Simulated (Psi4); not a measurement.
**Run report: H₂O₂ (charge +1), energy and gradient calculation**

H₂O₂, charge +1, multiplicity 2, computed with SVWN5/def2-TZVPP, UKS (Psi4 1.11).

The geometry is that of the parent species in another charge or spin state. The geometry comes from this level: PBE0-D4/def2-TZVP.

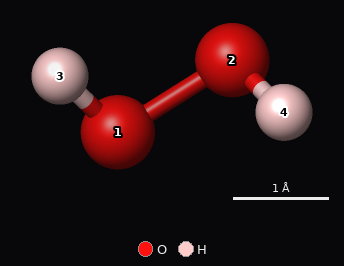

*The input geometry (ball-and-stick view, seen on its broad side; atoms are numbered from 1 in the order of the input).*

Bond lengths as drawn: H–O 0.96 Å and O–O 1.43 Å.

### Input file (h2o2.dat)
```
memory 1600 mb

molecule {
  1 2
  O     -0.91991868    -1.09811985     0.05782562
  O      0.09127377     1.37647651     0.39098434
  H      0.35224495    -2.11082408     0.88325799
  H      0.47639996     1.83265640    -1.33206795
  units au
  symmetry c1
}

set globals {
  basis def2-TZVPP
  reference uks
  puream true
  e_convergence 1e-09
  d_convergence 1e-08
  scf_type pk
  dft_radial_points 99
  dft_spherical_points 590
  maxiter 100
}

energy_value, wavefunction = gradient('scf', dft_functional={"name": "SVWN5", "x_functionals": {"LDA_X": {}}, "c_functionals": {"LDA_C_VWN": {}}}, return_wfn=True)
oeprop(wavefunction, 'WIBERG_LOWDIN_INDICES', 'MULLIKEN_CHARGES', 'QUADRUPOLE', title='SCF')
```

Run on 1 thread of AMD EPYC (Zen 3), 64 GiB of memory available, shared host.

Launched with:
```bash
psi4 -n 1 h2o2.dat h2o2.out
```

### Output
```
Psi4 1.11 release

gradient() will perform analytic gradient computation.

   => Loading Basis Set <=

    Name: DEF2-TZVPP
    Role: ORBITAL
    Keyword: BASIS

         ---------------------------------------------------------
                                   SCF
                              UKS Reference
                        1 Threads,   1525 MiB Core
         ---------------------------------------------------------

  ==> Geometry <==

    Molecular point group: c1
    Full point group: C1

    Geometry (in Bohr), charge = 1, multiplicity = 2:

       Center              X                  Y                   Z               Mass
    ------------   -----------------  -----------------  -----------------  -----------------
         O           -0.554713549633    -1.220804392164    -0.139976475896    15.994914619570
         O            0.456478900367     1.253791967836     0.193182244104    15.994914619570
         H            0.717450080367    -2.233508622164     0.685455894104     1.007825032230
         H            0.841605090367     1.709971857836    -1.529870045896     1.007825032230

  Running in c1 symmetry.

  Rotational constants: A =     10.20079  B =      0.91052  C =      0.88068 [cm^-1]
  Rotational constants: A = 305812.07724  B =  27296.64643  C =  26402.17796 [MHz]
  Nuclear repulsion =   37.283118750301384

  Charge       = 1
  Multiplicity = 2
  Electrons    = 17
  Nalpha       = 9
  Nbeta        = 8

  ==> Algorithm <==

  SCF Algorithm Type is PK.
  DIIS enabled.
  MOM disabled.
  Fractional occupation disabled.
  Guess Type is SAD.
  Energy threshold   = 1.00e-09
  Density threshold  = 1.00e-08
  Integral threshold = 1.00e-12

  ==> Primary Basis <==

  Basis Set: DEF2-TZVPP
    Blend: DEF2-TZVPP
    Number of shells: 34
    Number of basis functions: 90
    Number of Cartesian functions: 102
    Spherical Harmonics?: true
    Max angular momentum: 3

  ==> DFT Potential <==

   => LibXC <=

    Version 7.1.2

   => Composite Functional: SVWN5 <=

    Slater exchange
    Vosko, Wilk & Nusair (VWN5)

    Deriv               =              1
    GGA                 =          FALSE
    Meta                =          FALSE

    Exchange Hybrid     =          FALSE
    MP2 Hybrid          =          FALSE

   => Exchange Functionals <=

    1.0000         XC_LDA_X

   => Correlation Functionals <=

    1.0000     XC_LDA_C_VWN

   => LibXC Density Thresholds  <==

    XC_LDA_C_VWN:  1.00E-15
    XC_LDA_X:  1.00E-15

   => Molecular Quadrature <=

    Radial Scheme          =       TREUTLER
    Pruning Scheme         =           NONE
    Nuclear Scheme         =       TREUTLER

    Blocking Scheme        =         OCTREE
    BS radius alpha        =              1
    Pruning alpha          =              1
    Radial Points          =             99
    Spherical Points       =            590
    Total Points           =         226197
    Total Blocks           =           1702
    Max Points             =            256
    Max Functions          =             90
    Weights Tolerance      =       1.00E-15

  ==> Integral Setup <==

  Using in-core PK algorithm.
   Calculation information:
      Number of atoms:                   4
      Number of AO shells:              34
      Number of primitives:             56
      Number of atomic orbitals:       102
      Number of basis functions:        90

      Integral cutoff                 1.00e-12
      Number of threads:                 1

  Performing in-core PK
  Using 16773120 doubles for integral storage.
  We computed 175445 shell quartets total.
  Whereas there are 177310 unique shell quartets.

  ==> DiskJK: Disk-Based J/K Matrices <==

    J tasked:                  Yes
    K tasked:                   No
    wK tasked:                  No
    Memory [MiB]:             1009
    Schwarz Cutoff:          1E-12

  Cached 100.0% of DFT collocation blocks in 0.132 [GiB].

  Minimum eigenvalue in the overlap matrix is 2.4552343279E-03.
  Reciprocal condition number of the overlap matrix is 4.3001407074E-04.
    Using symmetric orthogonalization.

  ==> Pre-Iterations <==

  SCF Guess: Superposition of Atomic Densities via on-the-fly atomic UHF (no occupation information).

   -------------------------
    Irrep   Nso     Nmo
   -------------------------
     A         90      90
   -------------------------
    Total      90      90
   -------------------------

  ==> Iterations <==

                        Total Energy        Delta E     RMS |[F,P]|

   @UKS iter SAD:  -150.19833214613408   -1.50198e+02   0.00000e+00
   @UKS iter   1:  -150.10121251765185    9.71196e-02   2.94601e-03 DIIS/ADIIS
   @UKS iter   2:  -150.10331860286422   -2.10609e-03   2.67661e-03 DIIS/ADIIS
   @UKS iter   3:  -150.12148274758545   -1.81641e-02   5.08000e-04 DIIS/ADIIS
   @UKS iter   4:  -150.12220690266705   -7.24155e-04   9.26588e-05 DIIS
   @UKS iter   5:  -150.12221512905751   -8.22639e-06   7.37971e-05 DIIS
   @UKS iter   6:  -150.12222241801817   -7.28896e-06   5.58035e-05 DIIS
   @UKS iter   7:  -150.12223215017863   -9.73216e-06   1.80845e-06 DIIS
   @UKS iter   8:  -150.12223216066789   -1.04893e-08   4.47049e-07 DIIS
   @UKS iter   9:  -150.12223216131426   -6.46367e-10   1.35007e-07 DIIS
   @UKS iter  10:  -150.12223216137141   -5.71561e-11   6.90164e-09 DIIS
  Energy and wave function converged.

  ==> Post-Iterations <==

   Electrons on quadrature grid:
      Nalpha   =    9.0000000004 ; deviation = 3.595e-10
      Nbeta    =    7.9999999970 ; deviation = -2.963e-09
      Ntotal   =   16.9999999974 ; deviation = -2.603e-09

   @Spin Contamination Metric:   1.387954176E-03
   @S^2 Expected:                7.500000000E-01
   @S^2 Observed:                7.513879542E-01
   @S   Expected:                5.000000000E-01
   @S   Observed:                5.000000000E-01

    Orbital Energies [Eh]
    ---------------------

    Alpha Occupied:

       1A    -19.106092     2A    -19.106050     3A     -1.452425
       4A     -1.219292     5A     -0.899898     6A     -0.827259
       7A     -0.794583     8A     -0.669117     9A     -0.661459

    Alpha Virtual:

      10A     -0.426155    11A     -0.266280    12A     -0.225876
      13A      0.046429    14A      0.060340    15A      0.061283
      16A      0.068699    17A      0.095232    18A      0.145209
      19A      0.195499    20A      0.212275    21A      0.253293
      22A      0.301800    23A      0.331816    24A      0.380961
      25A      0.449060    26A      0.532561    27A      0.861414
      28A      0.866820    29A      0.994021    30A      1.076239
      31A      1.244668    32A      1.314063    33A      1.353950
      34A      1.397924    35A      1.449603    36A      1.517223
      37A      1.573968    38A      1.632213    39A      1.865312
      40A      1.970480    41A      2.010466    42A      2.062291
      43A      2.098942    44A      2.265956    45A      2.307976
      46A      2.759253    47A      2.765591    48A      2.818412
      49A      2.861803    50A      2.867534    51A      2.872036
      52A      3.073580    53A      3.081762    54A      3.177359
      55A      3.335937    56A      3.502385    57A      3.570628
      58A      3.596783    59A      3.657775    60A      3.697023
      61A      3.739175    62A      3.768997    63A      4.327666
      64A      4.337970    65A      4.403311    66A      4.474535
      67A      4.569696    68A      4.764757    69A      5.015746
      70A      5.342365    71A      5.357121    72A      5.624188
      73A      5.727196    74A      5.785394    75A      5.821308
      76A      5.842193    77A      6.078738    78A      6.084944
      79A      6.122152    80A      6.122800    81A      6.213305
      82A      6.305314    83A      6.402335    84A      6.521625
      85A      6.774989    86A      6.848237    87A      6.959349
      88A      7.622444    89A     42.644685    90A     43.191242

    Beta Occupied:

       1A    -19.091505     2A    -19.091466     3A     -1.428311
       4A     -1.192560     5A     -0.880899     6A     -0.811106
       7A     -0.756841     8A     -0.643215

    Beta Virtual:

       9A     -0.606638    10A     -0.404432    11A     -0.260293
      12A     -0.219434    13A      0.057011    14A      0.067031
      15A      0.071023    16A      0.074964    17A      0.101669
      18A      0.159180    19A      0.201247    20A      0.218399
      21A      0.261787    22A      0.306239    23A      0.339035
      24A      0.389230    25A      0.456672    26A      0.540302
      27A      0.867563    28A      0.875197    29A      1.007288
      30A      1.084401    31A      1.265888    32A      1.326848
      33A      1.373746    34A      1.410455    35A      1.467937
      36A      1.536431    37A      1.596154    38A      1.643193
      39A      1.876104    40A      1.980904    41A      2.043747
      42A      2.084314    43A      2.130661    44A      2.294249
      45A      2.327035    46A      2.766571    47A      2.772267
      48A      2.831644    49A      2.866888    50A      2.873914
      51A      2.884969    52A      3.084101    53A      3.091473
      54A      3.186375    55A      3.341555    56A      3.511212
      57A      3.578038    58A      3.604420    59A      3.668581
      60A      3.708246    61A      3.763484    62A      3.779682
      63A      4.339204    64A      4.355815    65A      4.436070
      66A      4.501249    67A      4.593482    68A      4.786399
      69A      5.041974    70A      5.377481    71A      5.380091
      72A      5.657116    73A      5.771398    74A      5.829561
      75A      5.841498    76A      5.885867    77A      6.105029
      78A      6.111584    79A      6.150058    80A      6.150466
      81A      6.255942    82A      6.340944    83A      6.421655
      84A      6.544821    85A      6.794509    86A      6.867452
      87A      6.974446    88A      7.639039    89A     42.663989
      90A     43.210451

    Final Occupation by Irrep:
              A
    DOCC [     8 ]
    SOCC [     1 ]
    NA   [     9 ]
    NB   [     8 ]

  @UKS Final Energy:  -150.12223216137141

   => Energetics <=

    Nuclear Repulsion Energy =             37.2831187503013837
    One-Electron Energy =                -275.0493103406656701
    Two-Electron Energy =                 103.9584739630119259
    DFT Exchange-Correlation Energy =     -16.3145145340190503
    Empirical Dispersion Energy =           0.0000000000000000
    VV10 Nonlocal Energy =                  0.0000000000000000
    Total Energy =                       -150.1222321613714143

  UHF NO Occupations:
  HONO-2 :    7  A 1.9999088
  HONO-1 :    8  A 1.9996129
  HONO-0 :    9  A 1.0000000
  LUNO+0 :   10  A 0.0003871
  LUNO+1 :   11  A 0.0000912
  LUNO+2 :   12  A 0.0000814
  LUNO+3 :   13  A 0.0000587

Computation Completed

Properties will be evaluated at   0.000000,   0.000000,   0.000000 [a0]

Properties computed using the SCF density matrix

 Multipole Moments:

 ------------------------------------------------------------------------------------
     Multipole            Electronic (a.u.)      Nuclear  (a.u.)        Total (a.u.)
 ------------------------------------------------------------------------------------

 L = 1.  Multiply by 2.5417464519 to convert [e a0] to [Debye]
 Dipole X            :         -0.1244135            0.7731780            0.6487644
 Dipole Y            :          0.0417885           -0.2596362           -0.2178476
 Dipole Z            :          0.0673994           -0.4187680           -0.3513686
 Magnitude           :                                                    0.7692937

 ------------------------------------------------------------------------------------

	total time  =         16 seconds =       0.27 minutes

         ------------------------------------------------------------
                                   SCF GRAD
         ------------------------------------------------------------

  ==> Geometry <==

    Molecular point group: c1
    Full point group: C1

    Geometry (in Bohr), charge = 1, multiplicity = 2:

       Center              X                  Y                   Z               Mass
    ------------   -----------------  -----------------  -----------------  -----------------
         O           -0.554713549633    -1.220804392164    -0.139976475896    15.994914619570
         O            0.456478900367     1.253791967836     0.193182244104    15.994914619570
         H            0.717450080367    -2.233508622164     0.685455894104     1.007825032230
         H            0.841605090367     1.709971857836    -1.529870045896     1.007825032230

  Nuclear repulsion =   37.283118750301384

  ==> Basis Set <==

  Basis Set: DEF2-TZVPP
    Blend: DEF2-TZVPP
    Number of shells: 34
    Number of basis functions: 90
    Number of Cartesian functions: 102
    Spherical Harmonics?: true
    Max angular momentum: 3

  ==> DirectJKGrad: Integral-Direct SCF Gradients <==

    Gradient:                    1
    J tasked:                  Yes
    K tasked:                   No
    wK tasked:                  No
    Integrals threads:           1
    Schwarz Cutoff:          1E-12

  ==> DFT Potential <==

   => LibXC <=

    Version 7.1.2

   => Composite Functional: SVWN5 <=

    Slater exchange
    Vosko, Wilk & Nusair (VWN5)

    Deriv               =              1
    GGA                 =          FALSE
    Meta                =          FALSE

    Exchange Hybrid     =          FALSE
    MP2 Hybrid          =          FALSE

   => Exchange Functionals <=

    1.0000         XC_LDA_X

   => Correlation Functionals <=

    1.0000     XC_LDA_C_VWN

   => LibXC Density Thresholds  <==

    XC_LDA_C_VWN:  1.00E-15
    XC_LDA_X:  1.00E-15

   => Molecular Quadrature <=

    Radial Scheme          =       TREUTLER
    Pruning Scheme         =           NONE
    Nuclear Scheme         =       TREUTLER

    Blocking Scheme        =         OCTREE
    BS radius alpha        =              1
    Pruning alpha          =              1
    Radial Points          =             99
    Spherical Points       =            590
    Total Points           =         226197
    Total Blocks           =           1702
    Max Points             =            256
    Max Functions          =             90
    Weights Tolerance      =       1.00E-15

  -Total Gradient:
     Atom            X                  Y                   Z
    ------   -----------------  -----------------  -----------------
       1       -0.006442203370    -0.078879871469     0.034068260403
       2        0.008700505974     0.078124746614    -0.035286467338
       3       -0.015796028438     0.022964281722    -0.040471953291
       4        0.013537347763    -0.022209029735     0.041690364532

	total time  =          5 seconds =       0.08 minutes

Properties will be evaluated at   0.000000,   0.000000,   0.000000 [a0]

Properties computed using the SCF density matrix

 Multipole Moments:

 ------------------------------------------------------------------------------------
     Multipole            Electronic (a.u.)      Nuclear  (a.u.)        Total (a.u.)
 ------------------------------------------------------------------------------------

 L = 1.  Multiply by 2.5417464519 to convert [e a0] to [Debye]
 Dipole X            :         -0.1244135            0.7731780            0.6487644
 Dipole Y            :          0.0417885           -0.2596362           -0.2178476
 Dipole Z            :          0.0673994           -0.4187680           -0.3513686
 Magnitude           :                                                    0.7692937

 L = 2.  Multiply by 1.3450342976 to convert [e a0^2] to [Debye ang]
 Quadrupole XX       :        -12.2754439            5.3516746           -6.9237693
 Quadrupole XY       :         -9.9165966            9.8329006           -0.0836960
 Quadrupole XZ       :         -1.1038145            0.5308777           -0.5729368
 Quadrupole YY       :        -35.7320695           32.4114258           -3.3206437
 Quadrupole YZ       :         -1.3359682           -0.8422524           -2.1782206
 Quadrupole ZZ       :         -9.5585852            3.2656545           -6.2929307
 Traceless XX        :          6.9132556           -8.3245770           -1.4113214
 Traceless YY        :        -16.5433700           18.7351742            2.1918042
 Traceless ZZ        :          9.6301143          -10.4105972           -0.7804828

 ------------------------------------------------------------------------------------
  Mulliken Charges: (a.u.)
   Center  Symbol    Alpha    Beta     Spin     Total
       1     O     4.15533  3.66280  0.49253  0.18186
       2     O     4.15533  3.66279  0.49253  0.18188
       3     H     0.34467  0.33720  0.00747  0.31813
       4     H     0.34467  0.33720  0.00747  0.31813

   Total alpha =  9.00000, Total beta =  8.00000, Total charge =  1.00000

  Wiberg Bond Indices using Orthogonal Lowdin Orbitals:

  Total Bond Index:
  Irrep: 1 Size: 4 x 4

                 1                   2                   3                   4

    1     0.00000000000000     1.69592947785542     1.32335248940524     0.16366921455455
    2     1.69592947785542     0.00000000000000     0.16365788187761     1.32334522319613
    3     1.32335248940524     0.16365788187761     0.00000000000000     0.01609887406389
    4     0.16366921455455     1.32334522319613     0.01609887406389     0.00000000000000

  Alpha Contribution:
  Irrep: 1 Size: 4 x 4

                 1                   2                   3                   4

    1     0.00000000000000     0.66737370589770     0.70791160507887     0.06795505781285
    2     0.66737370589770     0.00000000000000     0.06794949987713     0.70790706901369
    3     0.70791160507887     0.06794949987713     0.00000000000000     0.00689676007552
    4     0.06795505781285     0.70790706901369     0.00689676007552     0.00000000000000

  Beta Contribution:
  Irrep: 1 Size: 4 x 4

                 1                   2                   3                   4

    1     0.00000000000000     1.02855577195772     0.61544088432638     0.09571415674170
    2     1.02855577195772     0.00000000000000     0.09570838200048     0.61543815418244
    3     0.61544088432638     0.09570838200048     0.00000000000000     0.00920211398837
    4     0.09571415674170     0.61543815418244     0.00920211398837     0.00000000000000

  Atomic Valences:

 #  #
 Irrep: 1
      1:    3.182951181815219
      2:    3.182932582929161
      3:    1.503109245346740
      4:    1.503113311814565

    Psi4 run time: 0:00:21.02
```

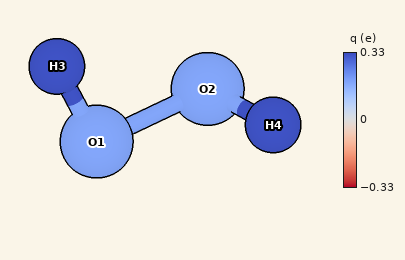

*Mulliken charges, as the colour of each atom (ball-and-stick view, seen at a tilt; atoms are numbered from 1 in the order of the input).*

By element: O +0.18 and H +0.32 e.

### Key numbers

| quantity | value |
| --- | --- |
| outcome | converged |
| total energy | −150.122232 hartree |
| basis functions | 90 |
| largest force | 4.431 eV/Å |
| ⟨S²⟩ | 0.751 |
| wall time | 24 s |
| peak memory | 0.47 GiB |
